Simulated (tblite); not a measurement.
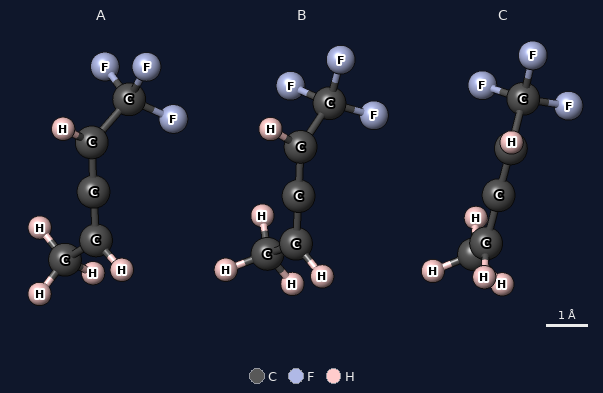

3 geometries from one relaxation of C$_{5}$H$_{5}$F$_{3}$, in shuffled order. A ball-and-stick model, seen from a free direction.

All numbers below come from GFN2-xTB geometry optimisation, gas phase in tblite. 

Put them in the order of the run, from the start to the converged end.

Answer. C, B, A. They are steps 0, 13, 82, at +2.105 eV, +0.381 eV relative to the last. After 82 geometry steps the energy has fallen by 2.105 eV. The largest move after the best rigid fit is that of an H atom, 1.30 Å. By element the largest moves are H 1.30 Å, F 0.76 Å, C 0.48 Å. Among the contacts that change: C–C 1.322 → 1.293 Å, C–F 1.366 → 1.340 Å, C–C 1.283 → 1.300 Å, C–C 1.483 → 1.496 Å. Bond angles that change, for instance: C–C–C 126.6° → 122.0°, C–C–H 119.1° → 123.6°, C–C–F 111.3° → 113.4°. Among other motions, groups turn about C–C by about 45°.
